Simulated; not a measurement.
**ZrSe2 (1T monolayer): band gap by G0W0 on LDA**

How far does one-shot GW move the LDA gap of ZrSe2 (1T monolayer)?

Main program and level: unnamed code; LDA, then G0W0 on it, plane waves, PAW.

## (1) Set-up

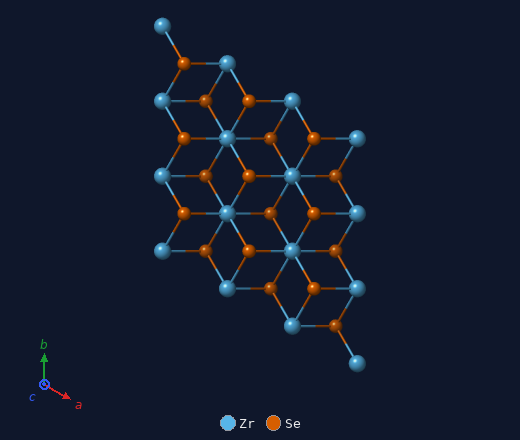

The starting structure, seen from above (zirconium blue, selenium orange). 3×3×1 cells are drawn. Some periodic images of atoms are drawn too.

The cell holds 3 atoms: 1 Zr and 2 Se. Its edges and angles: a = 3.790 Å, b = 3.790 Å, c = 33.500 Å, α = 90.0°, β = 90.0°, γ = 120.0°. Vacuum lies along c.

The start is a generated structure, not a measured one. The default PAW set here is soft_2. Its files were made with PBE. The Coulomb interaction is cut off across the vacuum.

## (2) Relaxing the structure

The structure is relaxed first.

This step: DFT, LDA, plane waves, PAW.

Input file input.yaml:

```yaml
crystal:
  lattice:
    - [3.79, 0.0, 0.0]
    - [-1.895, 3.2822362803, 0.0]
    - [0.0, 0.0, 33.5]
  atoms:
    - { symbol: Zr, position: [0.0, 0.0, 0.5] }
    - { symbol: Se, position: [0.3333333333, 0.6666666667, 0.5471641791] }
    - { symbol: Se, position: [0.6666666667, 0.3333333333, 0.4528358209] }
  periodic: [true, true, false]
kpoints:
  mp_grid: { grid: [6, 6, 1] }
hamiltonian:
  xc: lda
scf:
  occupations: { method: fermi_dirac, width: 0.02 }
relax:
  f_tol: 0.01
  max_steps: 100
  cell: {}
output:
  write_density: true
  write_potential: true
  elf: true
  volumetric_format: npy
```

Launch:

```console
dft run input.yaml --threads 4 --pin off --max-ram 17510MiB --backend cpu --events-out ev --progress --plain --runs-dir out
```

Numbers of over 12 decimals in the logs are rounded to 6 here.

The program printed:

```text
Engine: dft, aarch64-unknown-linux-gnu
Pseudopotentials: kind: paw
Pseudopotential: Zr, paw, valence charge 12, recommended cutoff 420 eV (normal), Zr.paw
Pseudopotential: Se, paw, valence charge 16, recommended cutoff 420 eV (normal), Se.paw
Functional definition: SPW92
  exchange = slater_x
  correlation = pw_c
Crystal: 3 atoms, lattice volume = 416.729 Å³
Basis set: ecut = 420 eV, 8175 PW (Γ)
Bands: 27, of which v1, the nominal top of the filled ones, is band 22 counted from 1 (21 counted from 0)
Symmetry: 12 space group operations
Space group: P-3m1 (ITA 164), of the structure as read, at distance tolerance 7.5e-5 Å
k-points: 7 of 36
Non-local potential: Zr, projectors of the file, l = 0: 3, l = 1: 2, l = 2: 2, l = 3: 2
Non-local potential: Se, projectors of the file, l = 0: 2, l = 1: 2, l = 2: 3, l = 3: 1
PAW form: soft (Blöchl's): semilocal exchange-correlation on the pseudo side does not see the compensation charge
PAW frozen core: Zr, regenerated for the run's functional, and the local potential with it (the file was generated under x = pbe(κ = 0.804, μ = 0.219515), c = pbe(β = 0.066725))
PAW frozen core: Se, regenerated for the run's functional, and the local potential with it (the file was generated under x = pbe(κ = 0.804, μ = 0.219515), c = pbe(β = 0.066725))
PAW one-centre angular grid: Zr, 590 points (default); XC on 64 Gauss nodes
PAW one-centre angular grid: Se, 590 points (default); XC on 64 Gauss nodes
Initial density: superposition of atomic densities (neutral atoms: chi_scale 0, normalization atom), corrected by the library's trained network
Initial wavefunctions: pseudopotential atomic-orbital guess
Functional: x = slater, c = lda
SCF iter   1: F=—  HF=-14847.783117 eV  |F-HF|=—  |Δ(HF+E_count)|=         —  Δρ=1.97e-3  dr2=6.42e-3  ethr=1.77e-3  ⟨swp⟩=12.9  Hψ=1123  notcnv=0
preconditioner: auto → Resta (q_TF=auto, 1.876 Å⁻¹)  ε∞=1.9  [insulator: Δε(μ)=0.399 eV  Ē_g=7.726 eV  σ=0.020 eV  W_gap=1.00  n_scr=20 (ndim 8)  ℏωp=7.3 eV  f_vac=0.794  D(μ)=0.00/eV (n_scr^D=0)  ε∞_Penn≈1.9  vacuum switching on, ρ_ref=4.3e-3 e/Å³]
SCF iter   2: F=—  HF=-14847.778368 eV  |F-HF|=—  |Δ(HF+E_count)|=   4.75e-3  Δρ=1.04e-3  dr2=2.23e-3  ethr=1.46e-5  ⟨swp⟩=4.0  Hψ=550  notcnv=0  defer=5
SCF iter   3: F=—  HF=-14847.779023 eV  |F-HF|=—  |Δ(HF+E_count)|=   6.55e-4  Δρ=4.87e-4  dr2=2.89e-3  ethr=5.06e-6  ⟨swp⟩=2.7  Hψ=298  notcnv=0  defer=5
SCF iter   4: F=—  HF=-14847.778681 eV  |F-HF|=—  |Δ(HF+E_count)|=   3.43e-4  Δρ=7.58e-5  dr2=2.49e-5  ethr=5.06e-6  ⟨swp⟩=2.9  Hψ=273  notcnv=0  defer=5
SCF iter   5: F=—  HF=-14847.778687 eV  |F-HF|=—  |Δ(HF+E_count)|=   5.96e-6  Δρ=2.23e-5  dr2=1.94e-6  ethr=5.65e-8  ⟨swp⟩=3.4  Hψ=417  notcnv=0  defer=5
SCF iter   6: F=—  HF=-14847.778690 eV  |F-HF|=—  |Δ(HF+E_count)|=   3.25e-6  Δρ=6.56e-6  dr2=4.34e-7  ethr=4.40e-9  ⟨swp⟩=3.0  Hψ=407  notcnv=0  defer=5
SCF iter   7: F=-14847.778690 eV  HF=-14847.778690 eV  |F-HF|=1.66e-7  |Δ(HF+E_count)|=   9.49e-8  Δρ=2.81e-6  dr2=4.76e-8  ethr=2.27e-10  ⟨swp⟩=14.0  Hψ=1618  notcnv=0
SCF 1 converged in 7 iterations: F = -14847.778690 eV  dr2 = 4.76e-8
  greatest PAW one-centre occupation: 1.000 electrons in one spin orbital (limit 2), on the Se atom at site 2 (counted from 0), in its partial waves of l = 2
relax step   1: F+E_penalty+E_count = -14847.77869019 eV  Δ(F+E_penalty+E_count) = +0.000e0 eV  max|allowed force component| = 5.030e-1 eV/Å  Δτ_max = 0.0000 Å  P = -2.634 N/m  Ω = 416.729 Å³  fix = [c, alpha, beta]  reactions: c -0.000 N/m  (7 SCF iters, dr2 threshold 1.00e-7 eV, accepted)
[...]
relax step   2: F+E_penalty+E_count = -14847.70344156 eV  Δ(F+E_penalty+E_count) = +7.525e-2 eV  max|allowed force component| = 1.177e0 eV/Å  Δτ_max = 0.1327 Å  P = +2.614 N/m  Ω = 404.886 Å³  energy of the carried Pulay correction = +3.929e-4 eV  fix = [c, alpha, beta]  (7 SCF iters, dr2 threshold 3.00e-7 eV, rejected (line search))
[...]
relax step   3: F+E_penalty+E_count = -14847.82719030 eV  Δ(F+E_penalty+E_count) = -4.850e-2 eV  max|allowed force component| = 4.691e-2 eV/Å  Δτ_max = 0.0191 Å  P = -0.365 N/m  Ω = 403.676 Å³  energy of the carried Pulay correction = +4.337e-4 eV  fix = [c, alpha, beta]  reactions: c -0.000 N/m  (10 SCF iters, accepted)
[...]
relax step   4: F+E_penalty+E_count = -14847.82806628 eV  Δ(F+E_penalty+E_count) = -8.760e-4 eV  max|allowed force component| = 4.953e-3 eV/Å  Δτ_max = 0.0006 Å  P = +0.029 N/m  Ω = 401.085 Å³  energy of the carried Pulay correction = +5.215e-4 eV  fix = [c, alpha, beta]  reactions: c +0.000 N/m  (5 SCF iters, dr2 threshold 1.92e-7 eV, accepted)
[...]
relax step   5: F+E_penalty+E_count = -14847.82758328 eV  Δ(F+E_penalty+E_count) = +4.830e-4 eV  max|allowed force component| = 5.135e-3 eV/Å  Δτ_max = 0.0000 Å  P = +0.028 N/m  Ω = 401.085 Å³  fix = [c, alpha, beta]  reactions: c +0.000 N/m  stress off target by 2.81e-2 N/m on what of the cell is left free  SCF on the basis re-selected at this cell (its energy is not comparable with the rows above)  (7 SCF iters)
basis re-selected at this cell: Δ(F+E_penalty+E_count) = +4.830e-4 eV, ΔP = -0.001 N/m vs the last step (what re-selecting the basis moved, of the pressure what is left beyond the Pulay correction that the steps carried, after the strain that the cell walked since its last selection, with what the two solves' SCF thresholds leave and, on support functions, any second-order correction that the steps lacked; it is no measure of the basis error at this ecutwfc). The dense FFT grid was sized anew with the basis: this SCF ran on 25×25×225 points, the steps before it on 27×27×225, so part of this shift can come from that change (see relax.cell in the input reference). [rest of the remark cut]
WARN: The output density's exchange-correlation potential varies sharply where the density is thin. Do not read a vacuum level from v_tot or v_xc, or from such a field of the output density. On a cell that repeats whose density bears no net charge and no dipole along the vacuum's axis use v_es (v_loc + v_h of the components); under efield.dipole_correction with no amplitude use v_es + v_field, which holds any externa [...]
SCF converged after 7 iterations
Free energy (F): -14847.827583 eV
Harris-Foulkes:  -14847.827583 eV  (|F-HF|=3.27e-11)
Internal energy: -14847.827554 eV  (E = F + TS)
E sigma→0 (E₀):  -14847.827568 eV
Entropy (-TS):   -0.000030 eV (-0.010 meV/atom)
Fermi energy:    -5.537757 eV
--- Per-component energies (eV) ---
  E_band       = -1534.448670
  E_kinetic    = 573.972547
  E_local      = -104230.458738  (includes V_loc(G=0)·N_el)
  E_nonlocal   = -1096.942877
  E_hartree    = 51631.289741
  E_xc         = -369.146179
  E_vxc        = -389.468303  (∫ρ·V_xc dr)
  E_paw        = -6501.639274  (= ΣΔE_a)
  E_vpaw       = 345.870519  (= ΣTr[D̂ρ^β])
  E_aug_tail   = -0.001188  (compensation charges beyond the density's cutoff)
  E_ewald      = 45140.293288
  E_core_change = 4.805125  (= ΣΔE_core)
  E_smearing   = -0.000030  (= −TS)
  E_closure    = -0.000000  (closes the sum)
  Σ components = -14847.827583   (vs F -14847.827583, Δ=0.00e0)
--- Forces (eV/Å), atoms counted from 1 ---
  atom   1  Zr     0.00000000     0.00000000     0.00000000
  atom   2  Se    -0.00000000     0.00000000     0.00513484
  atom   3  Se     0.00000000    -0.00000000    -0.00513484
  max |Σ_I F_I| component: 8.67e-19 eV/Å
--- 2D stress c σ (N/m, compression-positive) ---
        0.028068      -0.000000      -0.000000
       -0.000000       0.028068       0.000000
       -0.000000       0.000000       0.000000
  P = ½ c Tr σ = 0.0281 N/m
--- Band table (eV; the first three rows and the last of 7) ---
  k-point 0: bands = [... 18 lower, -8.3531, -6.9957, -5.6804, -5.6804, -4.6808, -4.6808, -4.0825, -1.1817, ... 1 higher]
  k-point 1: bands = [... 18 lower, -8.2253, -7.4277, -6.4986, -6.4259, -4.7281, -3.8514, -3.5617, -2.0407, ... 1 higher]
  k-point 2: bands = [... 18 lower, -8.5911, -8.1909, -6.9454, -6.8232, -5.2019, -3.2410, -2.9850, -1.3323, ... 1 higher]
  k-point 6: bands = [... 18 lower, -9.3426, -7.9470, -7.9470, -7.8035, -3.8805, -3.2688, -3.2688, -1.1544, ... 1 higher]
  the weakly bound empty levels are not read free of the cell's end (no_gap_told)
--- Relaxed structure (4 steps of the walk, 3 accepted, 1 SCFs on fresh bases) ---
  F+E_penalty+E_count = -14847.82758328 eV   max|allowed force component| = 5.135e-3 eV/Å   (the final SCF, on the basis selected at the relaxed cell)
  cell:  # Å, volume = 401.0851 Å³
    - [3.718181, 0.0, 0]
    - [-1.859091, 3.220039, 0]
    - [0, 0, 33.5]
  atoms:
    - { symbol: Zr, position: [0, 0, 0.500000] }
    - { symbol: Se, position: [0.333333, 0.666667, 0.546612] }
    - { symbol: Se, position: [0.666667, 0.333333, 0.453388] }
```

It took 8.2 s on 4 threads of Arm Neoverse V1, shared host; peak memory 0.69 GiB.

Relaxation path:

| step | energy less that of the first step (eV) | largest force component (eV/Å) | volume (Å³) |
| --- | --- | --- | --- |
| 1 | 0.0000 | 0.5030 | 416.73 |
| 2 | 0.0752 | 1.1770 | 404.89 |
| 3 | -0.0485 | 0.0469 | 403.68 |
| 4 | -0.0494 | 0.0050 | 401.09 |
| 5* | -0.0489 | 0.0051 | 401.09 |

Relaxation steps marked * repeat the geometry before them on a plane-wave basis chosen anew for their cell, so energy and pressure can jump there. Relaxation step 2 was tried and not accepted.

The run keeps the 12 symmetry operations that it works with, so distortions that break them were not tested.

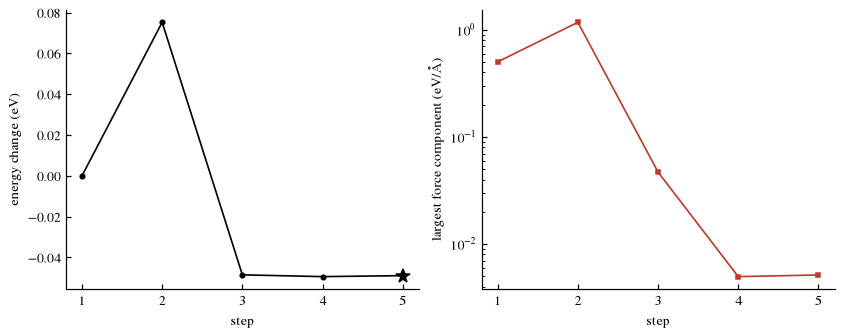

Energy and largest force along the relaxation. Stars mark steps on a basis chosen anew.

| cell as run | before | after | change |
| --- | --- | --- | --- |
| a (Å) | 3.790 | 3.718 | -1.9 % |
| b (Å) | 3.790 | 3.718 | -1.9 % |

The atoms that moved most (Å, along periodic axes as changes of fractional coordinates times the final cell, across vacuum about the mean position):

| atom | dx | dy | dz | length |
| --- | --- | --- | --- | --- |
| Se3 | 0.000 | 0.000 | 0.019 | 0.019 |
| Se2 | 0.000 | 0.000 | -0.019 | 0.019 |

Final coordinates:

```xyz
3
Lattice="3.7182 0.0000 0.0000 -1.8591 3.2200 0.0000 0.0000 0.0000 33.5000" Properties=species:S:1:pos:R:3
Zr    0.0000    0.0000   16.7500
Se    0.0000    2.1467   18.3115
Se    1.8591    1.0733   15.1885
```

The program's warnings for this run: xc potential rough in thin density.

## (3) Bands along the symmetry lines

Levels along a band path and on the mesh show where this functional puts the band edges.

The cell differs from the one that the last finished run ended in (c 33.500 → 29.400 Å).

Input file input.yaml:

```yaml
crystal:
  lattice:
    - [3.7181811672, 0.0, 0.0]
    - [-1.8590905836, 3.2200393467, 0.0]
    - [0.0, 0.0, 29.4]
  atoms:
    - { symbol: Zr, position: [0.0, 0.0, 0.5] }
    - { symbol: Se, position: [0.3333333333, 0.6666666667, 0.5531120777] }
    - { symbol: Se, position: [0.6666666667, 0.3333333333, 0.4468879223] }
  periodic: [true, true, false]
kpoints:
  mp_grid: { grid: [6, 6, 1] }
  band_path:
    path:
      - [0, 0, 0]
      - [0.5, 0, 0]
      - [0.3333333333333, 0.3333333333333, 0]
      - [0, 0, 0]
    npoints: 10
hamiltonian:
  xc: lda
scf:
  occupations: { method: fermi_dirac, width: 0.02 }
  n_extra_bands: 5
output:
  eigenvalues: true
  forces: true
  stress: true
  write_density: true
  write_potential: true
  elf: true
  volumetric_format: npy
```

The program printed:

```text
[...]
Crystal: 3 atoms, lattice volume = 351.997 Å³
Basis set: ecut = 420 eV, 6879 PW (Γ)
Bands: 27, of which v1, the nominal top of the filled ones, is band 22 counted from 1 (21 counted from 0)
Symmetry: 12 space group operations
[...]
k-points: 7 of 36
[...]
SCF iter   1: F=—  HF=-14847.832256 eV  |F-HF|=—  |Δ(HF+E_count)|=         —  Δρ=2.12e-3  dr2=5.71e-3  ethr=1.77e-3  ⟨swp⟩=12.1  Hψ=1101  notcnv=0
[...]
SCF iter   7: F=-14847.827580 eV  HF=-14847.827580 eV  |F-HF|=1.40e-7  |Δ(HF+E_count)|=   5.52e-8  Δρ=3.17e-6  dr2=3.06e-8  ethr=2.27e-10  ⟨swp⟩=20.1  Hψ=1856  notcnv=0
SCF 1 converged in 7 iterations: F = -14847.827580 eV  dr2 = 3.06e-8
[...]
NSCF: frozen V_eff on 31 k-points
[...]
SCF converged after 7 iterations
Free energy (F): -14847.827580 eV
[...]
Internal energy: -14847.827551 eV  (E = F + TS)
E sigma→0 (E₀):  -14847.827565 eV
Entropy (-TS):   -0.000030 eV (-0.010 meV/atom)
Fermi energy:    -5.537419 eV
[...]
--- Forces (eV/Å), atoms counted from 1 ---
  atom   1  Zr    -0.00000000    -0.00000000     0.00000000
  atom   2  Se     0.00000000     0.00000000     0.00520530
  atom   3  Se    -0.00000000    -0.00000000    -0.00520530
  max |Σ_I F_I| component: 1.05e-30 eV/Å
--- 2D stress c σ (N/m, compression-positive) ---
        0.028125       0.000000       0.000000
        0.000000       0.028125       0.000000
        0.000000       0.000000       0.000000
  P = ½ c Tr σ = 0.0281 N/m
--- Band table (eV; the first three rows and the last of 7) ---
  k-point 0: bands = [... 18 lower, -8.3528, -6.9953, -5.6800, -5.6800, -4.6805, -4.6805, -4.0821, -1.1810, ... 1 higher]
  k-point 1: bands = [... 18 lower, -8.2249, -7.4274, -6.4983, -6.4255, -4.7278, -3.8510, -3.5614, -2.0403, ... 1 higher]
  k-point 2: bands = [... 18 lower, -8.5908, -8.1906, -6.9450, -6.8229, -5.2015, -3.2406, -2.9847, -1.3319, ... 1 higher]
  k-point 6: bands = [... 18 lower, -9.3423, -7.9467, -7.9467, -7.8032, -3.8801, -3.2685, -3.2685, -1.1541, ... 1 higher]
```

Elapsed: 3.6 s, on 4 threads; peak memory 0.63 GiB.

This step gave:

| Item | Value |
| --- | --- |
| filled bands | 22 |
| gap | 0.2934 eV |
| valence top at | Γ |
| conduction bottom at | M |
| least direct gap | 0.9996 eV |
| cell height | 29.4 Å |
| thickness between outer atoms | 3.123 Å |
| ionisation potential (top face) | 5.680 eV |
| electron affinity (top face) | 5.387 eV |

Over mesh and path the gap is 0.293 eV, from k = Γ to k = (0.500, 0.000, 0.000). The least direct gap found is 1.000 eV, at k = Γ. The program's warnings for this run: xc potential rough in thin density.

The electronic bands at the labelled points (eV, zero at the top of the highest nominally filled band):

| point | band 19 | band 20 | band 21 | band 22 | band 23 | band 24 | band 25 | band 26 |
| --- | --- | --- | --- | --- | --- | --- | --- | --- |
| Γ | -2.67 | -1.32 | 0.00 | 0.00 | 1.00 | 1.00 | 1.60 | 4.50 |
| M | -2.77 | -2.62 | -1.62 | -1.10 | 0.29 | 2.63 | 3.03 | 4.96 |
| K | -3.66 | -2.27 | -2.27 | -2.12 | 1.80 | 2.41 | 2.41 | 4.53 |
| Γ | -2.67 | -1.32 | 0.00 | 0.00 | 1.00 | 1.00 | 1.60 | 4.50 |

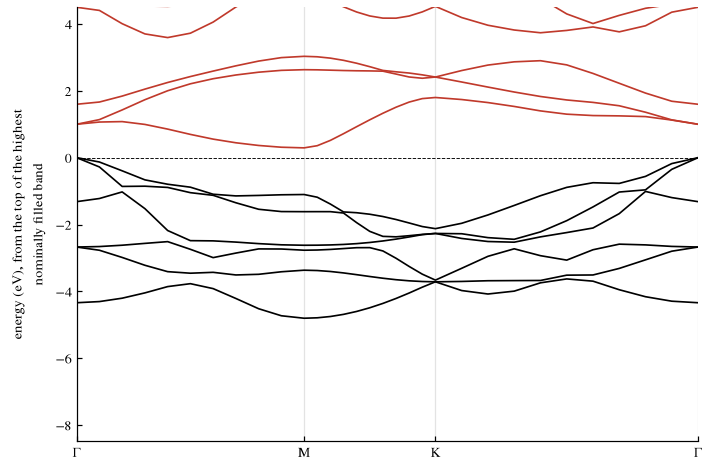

Electronic bands along the path; lines of filled and empty bands in two colours.

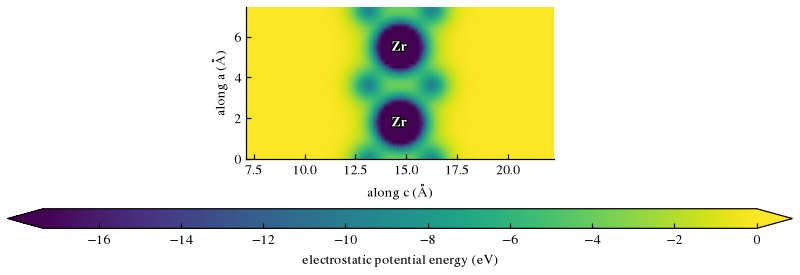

Electrostatic potential energy in the ca plane at fractional y = 0.000, with atoms of Zr within 0.2 Å of it. With pseudopotentials it is smooth inside the atoms' cores, unlike the true potential. The map starts off the cell's origin, so that atoms lie inside it. The far vacuum is left out of the map.

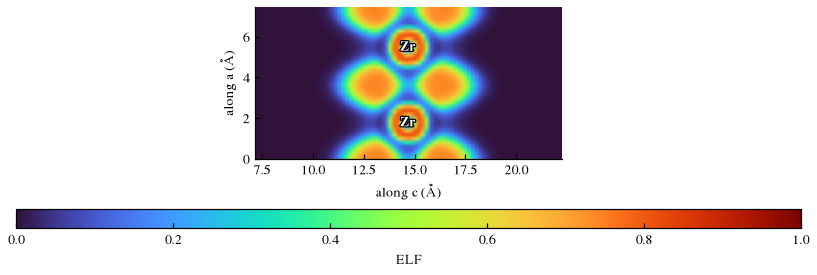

ELF in the ca plane at fractional y = 0.000, with atoms of Zr within 0.2 Å of it. It is the smooth field of the valence electrons, not physical close to the nuclei. The map starts off the cell's origin, so that atoms lie inside it. The far vacuum is left out of the map.

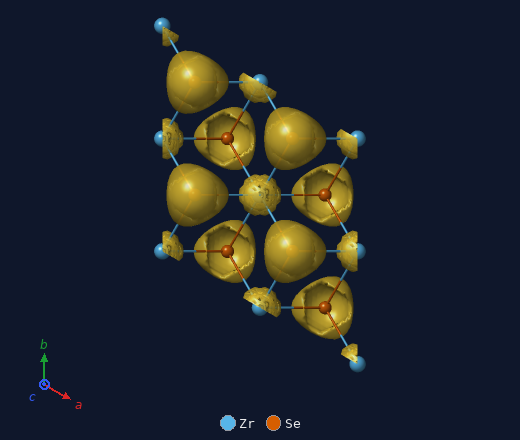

Surface of ELF = 0.78. 2×2×1 cells are drawn.

(Part 1 of 2 ends here.)

[Paths, hosts, dates, memory and timing lines, banners, echoed tables and standing remarks are left out of the program output.]

[Logs are printed without paths, hosts, clocks, repeated set-up lines and the standing remarks that a program may print on its own settings, such as how far it seeks lower states.]

[Runs of the session that timed out or met a known fault of the program may be left out.]

[Cells called generated may have been cut or substituted from an entry of the Crystallography Open Database or the Materials Project.]

[Hosts, paths, dates, database ids (printed as entryN), source tags and the programs' standing remarks are cut or masked in the printed files.]
